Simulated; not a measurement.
# Calculations on GaNH6

## 1. Relaxation

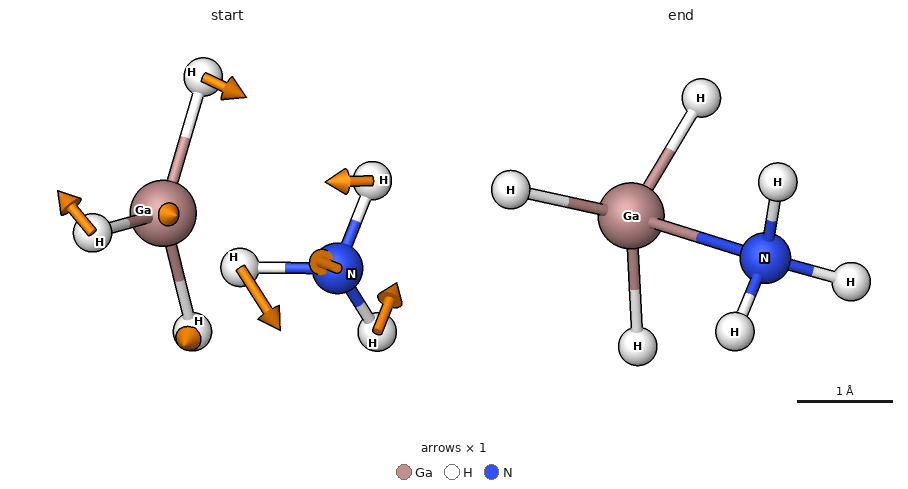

The structure of GaNH₆ before (left) and after (right) a relaxation, at one scale. The orange arrows give the displacements, at their true length.

A ball-and-stick model, seen from a free direction.

The run was meant to prepare an end point of a later path (reaction) calculation, from a guessed geometry; whether the relaxed structure still is that end point isn't judged here.

These are results of RKS BHLYP-D4/def2-SVP, not measurements. (no spin polarisation; force threshold 0.03 eV/Å; at most 50 steps)

Summarise the run.

Answer. The atom that moves furthest after the best rigid fit is an H atom (0.81 Å). By element the largest moves are H 0.81 Å, N 0.66 Å, Ga 0.33 Å. Among the contacts that change: Ga–N 3.122 → 2.157 Å, H–N 1.032 → 1.013 Å, Ga–H 1.563 → 1.578 Å. New bonds form, among them: Ga–N (3.12 → 2.16 Å). Bond angles that change, for instance: H–Ga–H 120.9° → 117.9°, H–N–H 110.3° → 107.8°, H–Ga–H 120.0° → 117.9°. Over 20 accepted moves (23 points after the start) the energy falls by 104.5 kJ/mol. The largest force component goes from 1.1 to 0.012 eV/Å. The line search rejected the trial steps at points 10, 15, 22 of the run, counted from 0. The forces were under the threshold at step 9 (counted from 0), but the run went on from there. Cost: 65 s on 1 thread of Arm Neoverse V1, on a shared host, peak memory 0.14 GiB.

## 2. Relaxation

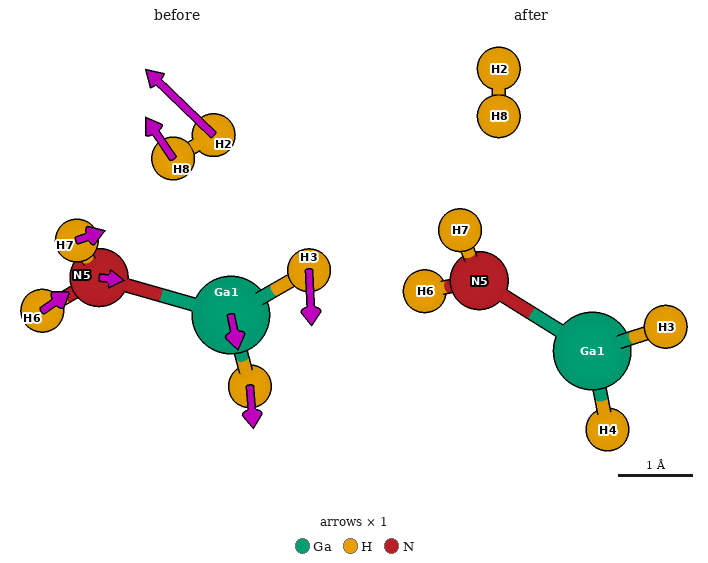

The structure of GaNH₆ before (left) and after (right) a relaxation, at one scale. The purple arrows give the displacements, at their true length.

The picture is a ball-and-stick view, seen at a tilt.

The run was meant to prepare an end point of a later path (reaction) calculation, from a guessed geometry; whether the relaxed structure still is that end point isn't judged here.

The calculation used RKS BHLYP-D4/def2-SVP. (no spin polarisation; force threshold 0.03 eV/Å; at most 50 steps)

Describe what moved and what it gained.

Answer. After 17 accepted moves (19 points after the start) the energy has fallen by 0.217 eV. The largest force component goes from 1.7 to 0.029 eV/Å. The line search rejected the trial steps at points 3, 10 of the run, counted from 0. The forces were under the threshold at step 5 (counted from 0), but the run went on from there. The largest move after the best rigid fit is that of H2, 1.34 Å. By element the largest moves are H 1.34 Å, Ga 0.57 Å, N 0.36 Å. Among the contacts that change: Ga1–N5 1.884 → 1.812 Å, H2–H8 0.717 → 0.756 Å.

Limits of the set-up: the start holds two separate molecules, 2.3 Å apart at their closest, whose relative position is a soft coordinate.

## 3. Path

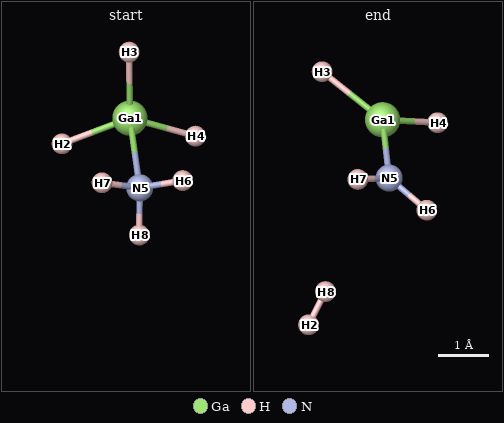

The two relaxed end points of a path for GaNH₆. The picture is a ball-and-stick view, seen from a free direction.

All numbers below come from an electronic-structure code, RKS BHLYP-D4/def2-SVP.

Settings: 5 movable images; climbing image; force threshold 0.03 eV/Å; iteration limit 60.

Start:
```xyz
8

Ga    0.0252   -0.0062    0.1467
H     0.1824    0.8068    1.4900
H     1.2849   -0.1237   -0.7965
H    -1.4039   -0.0602   -0.5204
N     0.0649   -1.9974    0.9755
H    -0.0628   -2.6943    0.2521
H     0.9495   -2.1829    1.4321
H    -0.6709   -2.1202    1.6601
```

End:
```xyz
8

Ga    0.1237   -0.5783   -0.9003
H    -0.3500   -0.5345    3.5389
H     1.4575    0.1452   -1.2547
H    -1.2629   -0.3168   -1.5598
N     0.1920   -1.8286    0.4096
H    -0.5883   -2.3920    0.7015
H     1.0368   -2.1104    0.8773
H    -0.2394   -0.7627    2.8271
```

Question: Predict the minimum-energy path and its barrier.

Answer: The energy climbs by 1.86 eV to image 3 and then falls by 1.03 eV, so the end point sits at +0.83 eV. Breaking: Ga1–H2 (1.58 → 1.88 at the top → 4.46 Å), N5–H8 (1.01 → 1.42 at the top → 2.68 Å). Forming: H2–H8 (3.05 → 0.98 at the top → 0.76 Å). The band converged in 18 iterations, with a climbing image at the top.

Energies of the converged images:

```tsv
image	path (Å)	E (eV)
0	0.00	0.000
1	0.85	0.016
2	1.70	0.234
3	2.56	1.860
4	3.72	0.888
5	4.88	0.840
6	6.04	0.827
```

The geometry at the top of the path:

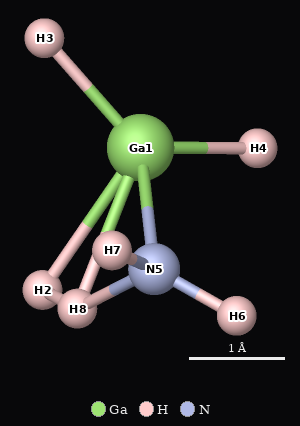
